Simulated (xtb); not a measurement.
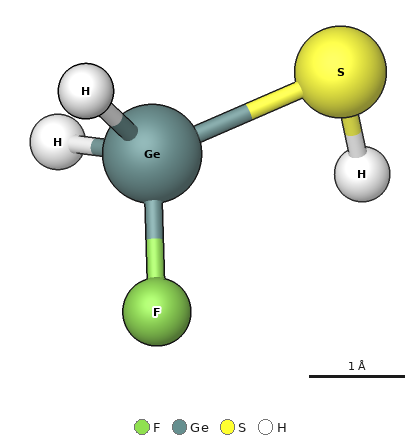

**Figure 1.** The structure (ball-and-stick view, seen at a tilt). Sticks mark near contacts. Bond lengths as drawn: F–Ge 1.71 Å, Ge–H 1.53 to 1.54 Å, Ge–S 2.22 Å and H–S 1.34 Å.

## Run report: GeH3SF, frequency calculation

System: GeH3SF.
Method: GFN-FF (xtb 6.7.1).

The geometry was optimised with GFN-FF.

Input (struc.xyz):
```
6

F     -1.707569     0.105391     0.423408
Ge    -0.218903     0.098641    -0.417880
S      1.548991     0.317160     0.909648
H     -0.217309    -1.215541    -1.210335
H     -0.335323     1.201141    -1.481585
H      0.972312    -0.570892     1.730444
```

Launch command:
```bash
xtb struc.xyz --gfnff --wbo --dipole --hess -P 1 > struc.out 2> xtb.err
```

Output:
```
* xtb version 6.7.1
   ID    Z sym.   atoms
    1    9 F      1
    2   32 Ge     2
    3   16 S      3
    4    1 H      4-6

           -------------------------------------------------
          |                Calculation Setup                |
           -------------------------------------------------

          program call               : xtb struc.xyz --gfnff --wbo --dipole --hess -P 1
          coordinate file            : struc.xyz
          omp threads                :                     1

          ==================== Thresholds ====================
          CN  :   150.00000
          rep :   500.00000
          disp:  2500.00000
          HB1 :   250.00000
          HB2 :   450.00000

          Pauling EN used:
          Z : 1  EN :  2.20
          Z : 9  EN :  3.98
          Z :16  EN :  2.58
          Z :32  EN :  2.01
          electric field strengths (au): 0.000

           -------------------------------------------------
          |           Force Field Initialization            |
           -------------------------------------------------

          distances ...
          ----------------------------------------
          generating topology and atomic info file ...
          pair mat ...
          computing topology distances matrix with Floyd-Warshall algo ...
          making topology EEQ charges ...
          #fragments for EEQ constrain: 1
          ----------------------------------------
          generating topology and atomic info file ...
          pair mat ...
          computing topology distances matrix with Floyd-Warshall algo ...
          making topology EEQ charges ...
          #fragments for EEQ constrain: 1
          rings ...
          # BATM   6
          # H in HB   3

  atom   neighbors  erfCN metchar sp-hybrid imet pi  qest     coordinates
    1  F       1    0.98   0.00         0    0    0  -0.316   -3.226838    0.199160    0.800125
    2  Ge      4    3.46   0.02         3    0    0   0.286   -0.413667    0.186404   -0.789679
    3  S       2    1.91   0.00         3    0    0  -0.112    2.927169    0.599346    1.718986
    4  H       1    0.95   0.01         0    0    0   0.024   -0.410654   -2.297040   -2.287202
    5  H       1    0.95   0.01         0    0    0   0.024   -0.633669    2.269828   -2.799790
    6  H       1    0.98   0.00         0    0    0   0.094    1.837403   -1.078830    3.270065

          #atoms :   6
          #bonds :   5
          #angl  :   7
          #tors  :   3
          #nmol  :   1
          #optfrag :   1
           -------------------------------------------------
          |                   G F N - F F                   |
          |          A general generic force-field          |
          |                  Version 1.0.3                  |
           -------------------------------------------------
          Number of HB bonds (bound hydrogen)     12
          Number of HB bonds (unbound hydrogen)   6
          Number of XB bonds                      0

 E+G (total)                   0 d,  0 h,  0 min,  0.000 sec
 distance/D3 list               ...        0 min,  0.000 sec (  1.344%)
 non bonded repulsion           ...        0 min,  0.000 sec ( 14.966%)
 dCN                            ...        0 min,  0.000 sec (  2.832%)
 EEQ energy and q               ...        0 min,  0.000 sec ( 13.970%)
 D3                             ...        0 min,  0.000 sec ( 10.963%)
 EEQ gradient                   ...        0 min,  0.000 sec (  5.803%)
 bonds                          ...        0 min,  0.000 sec (  6.883%)
 bend and torsion               ...        0 min,  0.000 sec ( 10.165%)
 bonded ATM                     ...        0 min,  0.000 sec (  3.250%)
 HB/XB (incl list setup)        ...        0 min,  0.000 sec ( 17.979%)

         :::::::::::::::::::::::::::::::::::::::::::::::::::::
         ::                     SUMMARY                     ::
Molecule has no symmetry elements
It seems to be the C1 point group
         :::::::::::::::::::::::::::::::::::::::::::::::::::::
         :: total energy              -0.427719600867 Eh    ::
         :: gradient norm              0.000032653453 Eh/a0 ::
         ::.................................................::
         :: bond energy               -0.422506505660 Eh    ::
         :: angle energy               0.016315408628 Eh    ::
         :: torsion energy             0.000161352011 Eh    ::
         :: repulsion energy           0.021020001806 Eh    ::
         :: electrostat energy        -0.040605044793 Eh    ::
         :: dispersion energy         -0.002070858083 Eh    ::
         :: HB energy                 -0.000000028346 Eh    ::
         :: XB energy                  0.000000000000 Eh    ::
         :: bonded atm energy         -0.000033926430 Eh    ::
         :: external energy            0.000000000000 Eh    ::
         :: add. restraining           0.000000000000 Eh    ::
         :: total charge               0.000000000000 e     ::
         :::::::::::::::::::::::::::::::::::::::::::::::::::::

           -------------------------------------------------
          |                Numerical Hessian                |
           -------------------------------------------------
step length          :   0.00500
SCC accuracy         :   0.30000
Hessian scale factor :   1.00000
frozen atoms in %    :   0.00000    0
RMS gradient         :   0.00003
estimated CPU  time      0.00 min

writing file <hessian>.

 projected vibrational frequencies (cm⁻¹)
eigval :       -0.00    -0.00    -0.00     0.00     0.00     0.00
eigval :      124.59   143.87   264.10   314.47   501.02   537.38
eigval :      644.50   659.63   700.83  1836.23  1857.25  2345.89
           -------------------------------------------------
          |                Property Printout                |
           -------------------------------------------------

molecular dipole:
                 x           y           z       tot (Debye)
 q only:        0.621      -0.210      -0.512       2.115
           -------------------------------------------------
          |               Frequency Printout                |
           -------------------------------------------------
 projected vibrational frequencies (cm⁻¹)
eigval :       -0.00    -0.00    -0.00     0.00     0.00     0.00
eigval :      124.59   143.87   264.10   314.47   501.02   537.38
eigval :      644.50   659.63   700.83  1836.23  1857.25  2345.89
 reduced masses (amu)
   1: 45.27   2: 33.93   3: 38.29   4: 45.17   5: 34.34   6: 50.41   7: 13.07   8: 22.32
   9:  7.75  10: 39.34  11:  2.76  12: 10.44  13: 25.10  14:  1.86  15:  3.74  16:  2.49
  17:  1.88  18:  1.96
 IR intensities (km·mol⁻¹)
   1:  0.31   2:  1.66   3:  0.51   4:  0.34   5:  0.75   6:  1.76   7:  6.73   8:  9.18
   9:  0.16  10:  0.22  11:  8.60  12:  0.44  13:  0.24  14:  0.39  15:  0.16  16: 15.18
  17: 16.69  18: 11.01
 Raman intensities (Ä⁴*amu⁻¹)
   1:  0.00   2:  0.00   3:  0.00   4:  0.00   5:  0.00   6:  0.00   7:  0.00   8:  0.00
   9:  0.00  10:  0.00  11:  0.00  12:  0.00  13:  0.00  14:  0.00  15:  0.00  16:  0.00
  17:  0.00  18:  0.00
 output can be read by thermo (or use thermo option).
 writing <g98.out> molden fake output.
 recommended (thermochemical) frequency scaling factor: 1.0
           -------------------------------------------------
          |             Thermodynamic Functions             |
           -------------------------------------------------

c1  symmetry found (for desy threshold:  0.10E+00) used in thermo

          ...................................................
          :                      SETUP                      :
          :.................................................:
          :  # frequencies                          12      :
          :  # imaginary freq.                       0      :
          :  linear?                             false      :
          :  only rotor calc.                    false      :
          :  symmetry                               c1      :
          :  rotational number                       1      :
          :  scaling factor                  1.0300000      :
          :  rotor cutoff                   50.0000000 cm⁻¹ :
          :  imag. cutoff                  -20.0000000 cm⁻¹ :
          :.................................................:

    mode    ω/cm⁻¹     T·S(HO)/kcal·mol⁻¹    T·S(FR)/kcal·mol⁻¹   T·S(vib)
   ------------------------------------------------------------------------
       1    128.33    -0.88577 ( 97.75%)    -0.77701 (  2.25%)    -0.88332
       2    148.19    -0.80362 ( 98.72%)    -0.73443 (  1.28%)    -0.80274
       3    272.03    -0.47206 ( 99.89%)    -0.55461 (  0.11%)    -0.47215
   ------------------------------------------------------------------------

   temp. (K)  partition function   enthalpy   heat capacity  entropy
                                   cal/mol     cal/K/mol   cal/K/mol   J/K/mol
 298.15  VIB   9.61                 1839.277     12.089     10.655
         ROT  0.798E+05              888.752      2.981     25.410
         INT  0.766E+06             2728.030     15.070     36.065
         TR   0.138E+28             1481.254      4.968     40.405
         TOT                        4209.2836    20.0381    76.4707   319.9534

       T/K    H(0)-H(T)+PV         H(T)/Eh          T*S/Eh         G(T)/Eh
   ------------------------------------------------------------------------
    298.15    0.670792E-02    0.300082E-01    0.363337E-01   -0.632547E-02
   ------------------------------------------------------------------------

         :::::::::::::::::::::::::::::::::::::::::::::::::::::
         ::                  THERMODYNAMIC                  ::
         :::::::::::::::::::::::::::::::::::::::::::::::::::::
         :: total free energy          -0.434045066803 Eh   ::
         ::.................................................::
         :: total energy               -0.427719600867 Eh   ::
         :: zero point energy           0.023300310859 Eh   ::
         :: G(RRHO) w/o ZPVE           -0.029625776796 Eh   ::
         :: G(RRHO) contrib.           -0.006325465936 Eh   ::
         :::::::::::::::::::::::::::::::::::::::::::::::::::::

           -------------------------------------------------
          | TOTAL ENERGY               -0.427719600867 Eh   |
          | TOTAL ENTHALPY             -0.397711369642 Eh   |
          | TOTAL FREE ENERGY          -0.434045066803 Eh   |
          | GRADIENT NORM               0.000032653453 Eh/α |
           -------------------------------------------------
########################################################################
[WARNING] Runtime exception occurred
-1- gfnff_setup: Could not read topology file.
########################################################################

------------------------------------------------------------------------
------------------------------------------------------------------------
 total:
 *  cpu-time:     0 d,  0 h,  0 min,  0.004 sec
 * ratio c/w:     1.000 speedup
 SCF:
 *  cpu-time:     0 d,  0 h,  0 min,  0.000 sec
 * ratio c/w:     1.001 speedup
 analytical hessian:
 *  cpu-time:     0 d,  0 h,  0 min,  0.001 sec
 * ratio c/w:     1.000 speedup
```

File vibspectrum:
```
$vibrational spectrum
#  mode     symmetry     wave number   IR intensity    selection rules
#                         cm**(-1)      (km*mol⁻¹)        IR
     1                      -0.00         0.00000          -
     2                      -0.00         0.00000          -
     3                      -0.00         0.00000          -
     4                       0.00         0.00000          -
     5                       0.00         0.00000          -
     6                       0.00         0.00000          -
     7        a            124.59         6.72543         YES
     8        a            143.87         9.17639         YES
     9        a            264.10         0.16442         YES
    10        a            314.47         0.22082         YES
    11        a            501.02         8.60061         YES
    12        a            537.38         0.44019         YES
    13        a            644.50         0.23689         YES
    14        a            659.63         0.39497         YES
    15        a            700.83         0.16209         YES
    16        a           1836.23        15.18479         YES
    17        a           1857.25        16.68843         YES
    18        a           2345.89        11.00813         YES
$end
```

Standard error:
```
normal termination of xtb
```

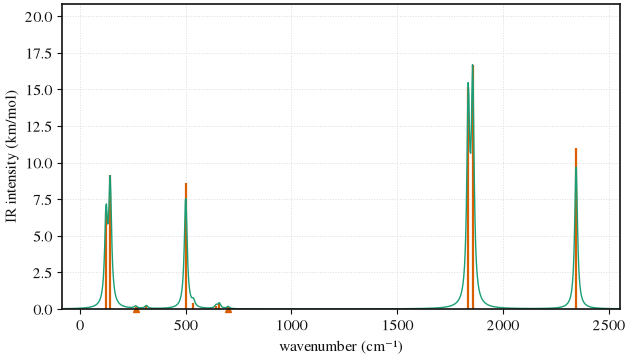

**Figure 2.** Harmonic infrared spectrum, unscaled: sticks (degenerate modes added up, dark ones marked on the axis) with a Lorentzian envelope of 16 cm⁻¹ full width, scaled to the tallest stick. 12 modes from 125 to 2346 cm⁻¹, none imaginary. The strongest line is at 1857 cm⁻¹ (16.7 km/mol). All modes, in cm⁻¹ (km/mol): 125 (6.7), 144 (9.2), 264 (0.2), 314 (0.2), 501 (8.6), 537 (0.4), 644 (0.2), 660 (0.4), 701 (0.2), 1836 (15.2), 1857 (16.7), 2346 (11.0).

Summary:

- outcome: converged
- total energy: −0.427720 hartree
- dispersion energy: −0.002071 hartree
- zero-point energy: 0.023300 hartree
- dipole moment: 2.11 D
- wavenumbers, lowest and highest: 125 and 2346 cm⁻¹
- hardware: 1 thread of Intel Xeon @ 2.90GHz (Ice Lake), 16 GiB of memory available, shared host
- peak memory: 0.071 GiB
